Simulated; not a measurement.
# Ca2TiN2: one candidate of a structure search, part 2 of 3

The task: take a trial cell of Ca2TiN2 to zero force and stress.

DFT PBE, scalar-relativistic, plane waves, PAW. Earlier steps stand in the parts before.

## (4) Final relaxation

The end of the coarse run is made exact in the group found at a tolerance of 0.06 Å and reduced to its primitive cell.

input.yaml

```yaml
crystal:
  lattice:
    - [6.1299125092, 0.0, 0.0]
    - [-3.0649562546, 5.3086599559, 0.0]
    - [0.0, 0.0, 4.3683979275]
  atoms:
    - { symbol: Ca, position: [0.3333333333, 0.6666666667, 0.0] }
    - { symbol: Ca, position: [0.6666666667, 0.3333333333, 0.0] }
    - { symbol: Ti, position: [0.0, 0.0, 0.0], spin: 2.7 }
    - { symbol: "N", position: [0.3333333333, 0.6666666667, 0.5], spin: -1.09 }
    - { symbol: "N", position: [0.6666666667, 0.3333333333, 0.5], spin: -1.09 }
basis:
  ecutwfc: 420
kpoints:
  mp_grid: { grid: [6, 6, 8] }
hamiltonian:
  xc: pbe
scf:
  occupations: { method: gaussian, width: 0.1 }
output:
  forces: true
  stress: true
  eigenvalues: true
  populations: true
  write_density: true
  write_potential: true
  elf: true
  volumetric_format: npy
magnetization:
  spin_polarized: true
relax:
  adjacent_minimum: "off"
  f_tol: 0.01
  max_steps: 80
  cell: { stress_tol: 0.05 }
```

Run with:

```console
dft run input.yaml --threads 1 --pin off --max-ram 2560MiB --backend cpu --events-out ev --progress --plain --runs-dir out
```

The log of the run:

```text
Warning: where an SCF of this run starts from atoms to list the orders of its open shells, Ti (site 2, from 0) starts with 2.00 μB on its 3d shell, in the place of the 2.70 μB that the deck gives it: its open shells can hold no more by Hund's first rule. To start from spheres of the given moment, type scf.initial_density.shell_occupations: []
Warning: RAYON_NUM_THREADS=1 ignored (pool sized by the plan → 1); use --threads N
Engine: dft, x86_64-unknown-linux-gnu
Pseudopotentials: kind: paw
Pseudopotential: Ca, paw, valence charge 10, recommended cutoff 420 eV (normal), Ca.paw
Pseudopotential: Ti, paw, valence charge 12, recommended cutoff 420 eV (normal), Ti.paw
Pseudopotential: N, paw, valence charge 5, recommended cutoff 420 eV (normal), N.paw
Functional definition: PBE
  parameter kappa = 0.804
  parameter beta = 0.06672455060314922
  exchange = pbe_x(kappa = kappa, mu = beta*pi^2/3)
  correlation = pbe_c(beta = beta)
Crystal: 5 atoms, lattice volume = 142.155 Å³
Basis set: ecut = 420 eV, 2757 PW (Γ), exchange–correlation on 90×90×60 points (8 copies of the dense FFT grid, shifted against one another)
Bands: 29, of which v1, the nominal top of the filled ones, is band 21 counted from 1 (20 counted from 0)
Symmetry: 24 space group operations
Space group: P6/mmm (ITA 191), of the structure as read, at distance tolerance 5.2e-5 Å
Magnetic group: BNS 191.233 (UNI 1463), of the structure as read, at distance tolerance 5.2e-5 Å
k-points: 35 of 288
Non-local potential: Ca, projectors of the file, l = 0: 3, l = 1: 2, l = 2: 2
Non-local potential: Ti, projectors of the file, l = 0: 3, l = 1: 2, l = 2: 3, l = 3: 1
Non-local potential: N, projectors of the file, l = 0: 2, l = 1: 2, l = 2: 1
PAW form: soft (Blöchl's): semilocal exchange-correlation on the pseudo side does not see the compensation charge
PAW one-centre angular grid: Ca, 110 points (default); XC on 64 Gauss nodes
PAW one-centre angular grid: Ti, 590 points (default); XC on 64 Gauss nodes
PAW one-centre angular grid: N, 110 points (default); XC on 64 Gauss nodes
Initial density: superposition of atomic densities (chi_scale 0.1, normalization cell, long waves kept (reshape's long-wave potential 0.04 eV rms))
Starting moments: Σ|m| = 4.88 μB on 3 of 5 sites
Initial wavefunctions: pseudopotential atomic-orbital guess
Functional: x = pbe(κ = 0.804, μ = 0.2195149727645171), c = pbe(β = 0.06672455060314922)
SCF iter   1: F=—  HF=-6894.562384 eV  |F-HF|=—  |Δ(HF+E_count)|=         —  Δρ=3.38e-2 (↑3.38e-2 ↓2.95e-2)  dr2=7.58e0  dr2_m=7.55e-2  M=0.355 μB ∫|m|=4.669 μB  β_m=0.30  ethr=3.10e-3  ⟨swp⟩=7.8  Hψ=10877  notcnv=0
Mixer restart at iter 1: flushing history
preconditioner: auto → Kerker (q_TF=auto, 2.227 Å⁻¹)  [metal: Δε(μ)=0.012 eV  Ē_g=4.504 eV  σ=0.100 eV  W_gap=0.07  n_scr=26 (ndim 8)  ℏωp=13.2 eV  f_vac=0.000  D(μ)=7.03/eV (n_scr^D=58)]
spin=Collinear: Kerker preconditioning applied to the charge; magnetization (m = ρ↑ − ρ↓) channel mixes plain (no charge-response kernel on spin).
SCF iter   2: F=—  HF=-6892.893201 eV  |F-HF|=—  |Δ(HF+E_count)|=    1.67e0  Δρ=2.17e-2 (↑2.17e-2 ↓1.51e-2)  dr2=2.63e0  dr2_m=6.75e-2  M=0.374 μB ∫|m|=4.883 μB  β_m=0.47  ethr=3.10e-3  ⟨swp⟩=2.6  Hψ=3760  notcnv=0  defer=80
SCF iter   3: F=—  HF=-6893.154153 eV  |F-HF|=—  |Δ(HF+E_count)|=   2.61e-1  Δρ=8.75e-3 (↑8.75e-3 ↓8.67e-3)  dr2=8.03e-1  dr2_m=2.12e-2  M=0.469 μB ∫|m|=5.100 μB  β_m=0.74  ethr=3.10e-3  ⟨swp⟩=3.4  Hψ=3940  notcnv=0  defer=82
SCF iter   4: F=—  HF=-6893.416257 eV  |F-HF|=—  |Δ(HF+E_count)|=   2.62e-1  Δρ=5.76e-3 (↑5.76e-3 ↓4.18e-3)  dr2=1.98e-1  dr2_m=1.03e-2  M=0.656 μB ∫|m|=5.370 μB  β_m=0.87  ethr=1.91e-3  ⟨swp⟩=2.7  Hψ=3692  notcnv=0  defer=106
SCF iter   5: F=—  HF=-6893.397478 eV  |F-HF|=—  |Δ(HF+E_count)|=         —  Δρ=4.30e-3 (↑4.30e-3 ↓1.50e-3)  dr2=4.01e-2  dr2_m=6.66e-3  M=0.692 μB ∫|m|=5.734 μB  β_m=0.87  ethr=4.71e-4  ⟨swp⟩=2.4  Hψ=3893  notcnv=0  defer=102
Mixer restart at iter 5: flushing history
SCF iter   6: F=—  HF=-6893.451150 eV  |F-HF|=—  |Δ(HF+E_count)|=   5.37e-2  Δρ=1.97e-3 (↑1.97e-3 ↓1.79e-3)  dr2=1.97e-2  dr2_m=2.78e-3  M=0.729 μB ∫|m|=5.862 μB  β_m=0.93  ethr=9.56e-5  ⟨swp⟩=2.0  Hψ=3138  notcnv=0  defer=102
SCF iter   7: F=—  HF=-6893.450354 eV  |F-HF|=—  |Δ(HF+E_count)|=   7.96e-4  Δρ=1.62e-3 (↑1.62e-3 ↓5.88e-4)  dr2=3.21e-3  dr2_m=9.68e-4  M=0.810 μB ∫|m|=5.872 μB  β_m=0.89  ethr=4.68e-5  ⟨swp⟩=2.2  Hψ=3162  notcnv=0  defer=87
SCF iter   8: F=—  HF=-6893.453306 eV  |F-HF|=—  |Δ(HF+E_count)|=   2.95e-3  Δρ=5.99e-4 (↑5.99e-4 ↓2.90e-4)  dr2=8.14e-4  dr2_m=1.59e-4  M=0.844 μB ∫|m|=5.891 μB  β_m=0.88  ethr=7.65e-6  ⟨swp⟩=2.0  Hψ=3885  notcnv=0  defer=86
SCF iter   9: F=—  HF=-6893.454096 eV  |F-HF|=—  |Δ(HF+E_count)|=   7.90e-4  Δρ=3.15e-4 (↑3.15e-4 ↓2.08e-4)  dr2=4.46e-4  dr2_m=4.77e-5  M=0.866 μB ∫|m|=5.900 μB  β_m=0.94  ethr=1.94e-6  ⟨swp⟩=2.0  Hψ=3334  notcnv=0  defer=86
SCF iter  10: F=—  HF=-6893.454387 eV  |F-HF|=—  |Δ(HF+E_count)|=   2.91e-4  Δρ=2.59e-4 (↑2.59e-4 ↓1.83e-4)  dr2=2.43e-4  dr2_m=2.49e-5  M=0.879 μB ∫|m|=5.922 μB  β_m=0.81  ethr=1.06e-6  ⟨swp⟩=2.0  Hψ=2615  notcnv=0  defer=86
SCF iter  11: F=—  HF=-6893.454544 eV  |F-HF|=—  |Δ(HF+E_count)|=   1.57e-4  Δρ=6.83e-5 (↑6.83e-5 ↓4.93e-5)  dr2=2.17e-5  dr2_m=1.41e-6  M=0.891 μB ∫|m|=5.932 μB  β_m=0.90  ethr=5.78e-7  ⟨swp⟩=2.0  Hψ=2757  notcnv=0  defer=86
SCF iter  12: F=—  HF=-6893.454594 eV  |F-HF|=—  |Δ(HF+E_count)|=   5.05e-5  Δρ=2.32e-5 (↑2.32e-5 ↓1.34e-5)  dr2=2.22e-6  dr2_m=1.38e-7  M=0.894 μB ∫|m|=5.935 μB  β_m=0.95  ethr=5.16e-8  ⟨swp⟩=2.0  Hψ=3340  notcnv=0  defer=86
SCF iter  13: F=—  HF=-6893.454595 eV  |F-HF|=—  |Δ(HF+E_count)|=   7.49e-7  Δρ=5.43e-6 (↑5.43e-6 ↓4.99e-6)  dr2=2.65e-7  dr2_m=5.00e-9  M=0.893 μB ∫|m|=5.936 μB  β_m=0.96  ethr=5.27e-9  ⟨swp⟩=2.0  Hψ=2605  notcnv=0  defer=86
SCF iter  14: F=—  HF=-6893.454595 eV  |F-HF|=—  |Δ(HF+E_count)|=   8.17e-8  Δρ=3.39e-6 (↑3.39e-6 ↓2.15e-6)  dr2=3.94e-8  dr2_m=3.66e-9  M=0.894 μB ∫|m|=5.936 μB  β_m=0.98  ethr=6.32e-10  ⟨swp⟩=2.0  Hψ=2551  notcnv=0  defer=86
SCF iter  15: F=-6893.454595 eV  HF=-6893.454595 eV  |F-HF|=9.57e-9  |Δ(HF+E_count)|=   2.10e-8  Δρ=1.91e-6 (↑1.91e-6 ↓6.57e-7)  dr2=1.33e-8  dr2_m=1.03e-9  M=0.893 μB ∫|m|=5.936 μB  ethr=9.39e-11  ⟨swp⟩=10.5  Hψ=13012  notcnv=0
SCF 1 converged in 15 iterations: F = -6893.454595 eV  dr2 = 1.33e-8
relax step   1: F+E_penalty+E_count = -6893.45459503 eV  Δ(F+E_penalty+E_count) = +0.000e0 eV  max|allowed force component| = 1.550e-16 eV/Å  Δτ_max = 0.0000 Å  P = -0.210 GPa  Ω = 142.155 Å³  (15 SCF iters, dr2 threshold 1.00e-7 eV, accepted)
[... 16 lines left out ...]
relax step   2: F+E_penalty+E_count = -6893.45618295 eV  Δ(F+E_penalty+E_count) = -1.588e-3 eV  max|allowed force component| = 7.933e-17 eV/Å  Δτ_max = 0.0000 Å  P = -0.047 GPa  Ω = 141.988 Å³  energy of the carried Pulay correction = +1.671e-4 eV  (9 SCF iters, dr2 threshold 5.00e-7 eV, accepted)
[... 14 lines left out ...]
relax step   3: F+E_penalty+E_count = -6893.45630344 eV  Δ(F+E_penalty+E_count) = -1.205e-4 eV  max|allowed force component| = 7.401e-17 eV/Å  Δτ_max = 0.0000 Å  P = +0.011 GPa  Ω = 142.079 Å³  energy of the carried Pulay correction = +1.127e-4 eV  (9 SCF iters, dr2 threshold 1.19e-7 eV, accepted)
[... 14 lines left out ...]
relax step   4: F+E_penalty+E_count = -6893.45621752 eV  Δ(F+E_penalty+E_count) = +8.592e-5 eV  max|allowed force component| = 4.649e-17 eV/Å  Δτ_max = 0.0000 Å  P = +0.010 GPa  Ω = 142.079 Å³  stress off target by 1.55e-2 GPa  SCF on the basis re-selected at this cell (its energy is not comparable with the rows above)  (9 SCF iters)
basis re-selected at this cell: Δ(F+E_penalty+E_count) = +8.592e-5 eV, ΔP = -0.001 GPa vs the last step (what re-selecting the basis moved, of the pressure what is left beyond the Pulay correction that the steps carried, after the strain that the cell walked since its last selection, with what the two solves' SCF thresholds leave and, on support functions, any second-order correction that the steps lacked; it is no measure of the basis error at this ecutwfc). This SCF's stress stands 1.55e-2 GPa from its target on what of the cell is left free (relax.cell.stress_tol is 5.00e-2 GPa) and its largest allowed force component is 4.65e-17 eV/Å (relax.f_tol is 1.00e-2 eV/Å): within both
SCF converged after 9 iterations
Magnetization: 0.8753 μB (21.4377 up, 20.5623 down)
Absolute magnetization: 5.9137 μB (∫|ρ↑−ρ↓|, with the PAW one-centre terms)
Spin contamination: 2.2327 ħ² per cell (⟨S²⟩ above its minimum at these occupations)
Per-site moments (μB) at R_I (Å): [(0.013153813382020691, 0.8969168537794), (0.013153813382020655, 0.8969168537794), (2.4263400073512797, 1.4627987435768772), (-1.020113613665203, 0.8969168537794), (-1.020113613665203, 0.8969168537794)]
Free energy (F): -6893.456218 eV
Harris-Foulkes:  -6893.456218 eV  (|F-HF|=3.64e-12)
Internal energy: -6893.441505 eV  (E = F + TS)
E sigma→0 (E₀):  -6893.448861 eV
Entropy (-TS):   -0.014713 eV (-2.943 meV/atom)
Fermi energy:    3.902551 eV
--- Per-component energies (eV) ---
  E_band       = -625.546737
  E_kinetic    = 1076.335725
  E_local      = -3581.821348  (includes V_loc(G=0)·N_el)
  E_nonlocal   = 237.206292
  E_hartree    = 1295.189794
  E_xc         = -484.563761
  E_vxc        = -606.647381  (∫ρ·V_xc dr)
  E_paw        = -3020.431955  (= ΣΔE_a)
  E_vpaw       = -340.999912  (= ΣTr[D̂ρ^β])
  E_aug_tail   = 0.000269  (compensation charges beyond the density's cutoff)
  E_ewald      = -2415.356521
  E_smearing   = -0.014713  (= −TS)
  E_closure    = 0.000000  (closes the sum)
  Σ components = -6893.456218   (vs F -6893.456218, Δ=0.00e0)
--- Forces (eV/Å), atoms counted from 1 ---
  atom   1  Ca     0.00000000     0.00000000     0.00000000
  atom   2  Ca     0.00000000    -0.00000000     0.00000000
  atom   3  Ti     0.00000000     0.00000000     0.00000000
  atom   4  N     -0.00000000    -0.00000000     0.00000000
  atom   5  N     -0.00000000     0.00000000     0.00000000
  max |Σ_I F_I| component: 1.39e-17 eV/Å
--- Stress (GPa, compression-positive) ---
        0.015513       0.000000       0.000000
        0.000000       0.015513       0.000000
        0.000000       0.000000      -0.001177
  P = ⅓ Tr σ = 0.0099 GPa (0.099 kbar)
--- Band table (eV; the first three rows and the last of 70) ---
  k-point 0 ↑: bands = ["-53.9517", "-36.0292", "-36.0027", "-30.4381", "-30.1768", "-30.1768", "-17.3126", "-17.3126", "-17.1748", "-17.1748", "-16.9357", "-16.9028", "-7.4557", "-7.1330", "1.2444", "2.9790", "2.9790", "3.1805", "3.8257", "3.8257", "4.2388", "4.2388", "4.2795", "4.2795", "4.3328", "4.7576", "5.8968", "5.8968", "7.5552"]
[... 3 lines left out ...]
--- Relaxed structure (3 steps of the walk, 3 accepted, 1 SCFs on fresh bases) ---
  F+E_penalty+E_count = -6893.45621752 eV   max|allowed force component| = 4.649e-17 eV/Å   (the final SCF, on the basis selected at the relaxed cell)
  cell:  # Å, volume = 142.0795 Å³
    - [6.142161806358956, 0.0, 0.0]
    - [-3.071080903179478, 5.319268158461372, 0.0]
    - [0.0, 0.0, 4.348687775900121]
  atoms:
    - { symbol: Ca, position: [0.3333333333333333, 0.6666666666666666, 0.0] }
    - { symbol: Ca, position: [0.6666666666666666, 0.3333333333333333, 0.0] }
    - { symbol: Ti, position: [-1.9345695208174836e-35, 7.860454893488442e-35, 0.0] }
    - { symbol: N, position: [0.3333333333333333, 0.6666666666666666, 0.5] }
    - { symbol: N, position: [0.6666666666666666, 0.3333333333333333, 0.5] }
--- Löwdin populations: 5 sites ---
  site symbol       q [e]    m [muB]
     0     Ca      8.5355     0.1040
     1     Ca      8.5355     0.1040
     2     Ti     11.7899     2.9637
     3      N      6.1098    -1.3010
     4      N      6.1098    -1.3010
  spilling = 0.021890 (of n_electrons = 42.000000)
```

Wall time 2 min (1 thread of AMD EPYC (Zen 3), shared host); peak memory 0.6 GiB.

The steps of the relaxation:

```
step  energy from step 1 (eV/cell)  largest force component (eV/Å)  pressure (GPa)  volume (Å³)
   1                        0.0000                          0.0000           -0.21       142.15
   2                       -0.0016                          0.0000           -0.05       141.99
   3                       -0.0017                          0.0000            0.01       142.08
   4                       -0.0016                          0.0000            0.01       142.08
```

Step 1 is the start. Step 4 repeats the geometry before it on a plane-wave basis chosen anew for that cell, so its energy need not be comparable with the rows above.

|  | before | after | change |
| --- | --- | --- | --- |
| a (Å) | 6.130 | 6.142 | +0.2 % |
| b (Å) | 6.130 | 6.142 | +0.2 % |
| c (Å) | 4.368 | 4.349 | -0.5 % |
| volume (Å³/atom) | 28.43 | 28.42 | -0.1 % |
| shortest distance (Å) | 2.184 | 2.174 | -0.5 % |
| space group (0.01 Å) | P6/mmm | P6/mmm | same |

Forces and stress were held to the start's 24 operations: a distortion of lower symmetry was not tested.

Per atom:

| atom | moment in the atom's sphere (μB) | Löwdin electrons |
| --- | --- | --- |
| Ca1 | 0.01 | 8.54 |
| Ca2 | 0.01 | 8.54 |
| Ti3 | 2.43 | 11.79 |
| N4 | -1.02 | 6.11 |
| N5 | -1.02 | 6.11 |

The Löwdin counts miss 0.92 of the 42 electrons, which the atomic orbitals do not span, so they are no charges.

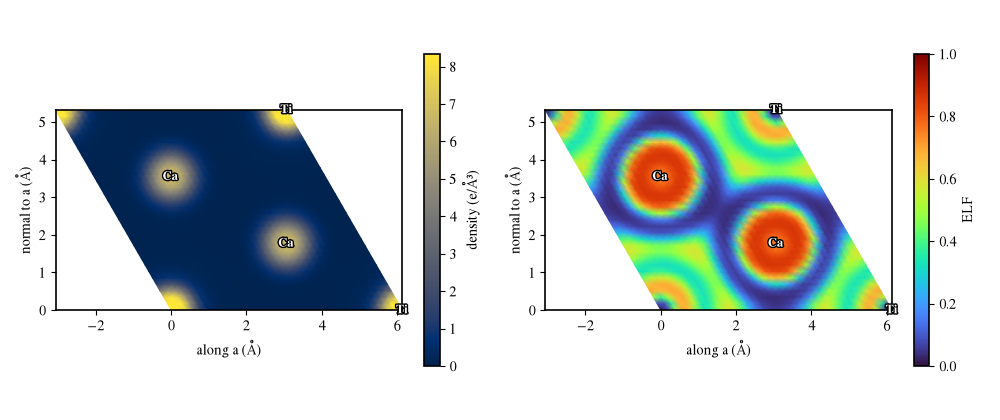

Density (left) and ELF (right) in a lattice plane of the grid's cell (edges 6.14 and 6.14 Å, at 0.000 of the third edge), which holds Ca and Ti. Only atoms in the plane are labelled; the density scale stops at 8.34 e/Å³. Both are smooth fields of the valence electrons: close to the nuclei they are not physical.

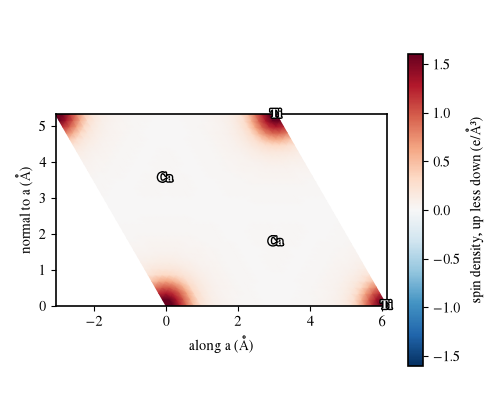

Spin density in a lattice plane of the grid's cell (edges 6.14 and 6.14 Å, at 0.000 of the third edge), which holds Ca and Ti.

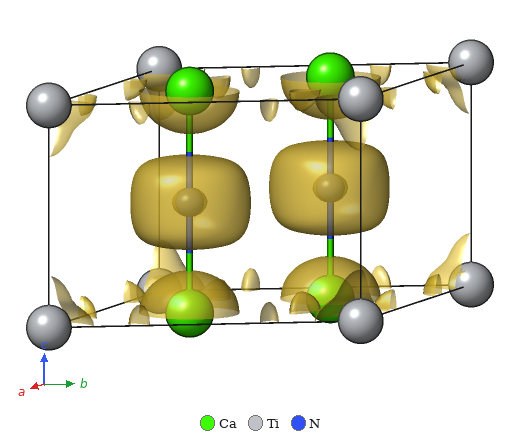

Surface of ELF = 0.53, drawn in one cell.

Outside the cores ELF peaks at 0.88 in the shell around N, 0.6 Å from N; 0.59 between the atoms, 1.8 Å from Ti.

(Part 2 of 3 ends here.)
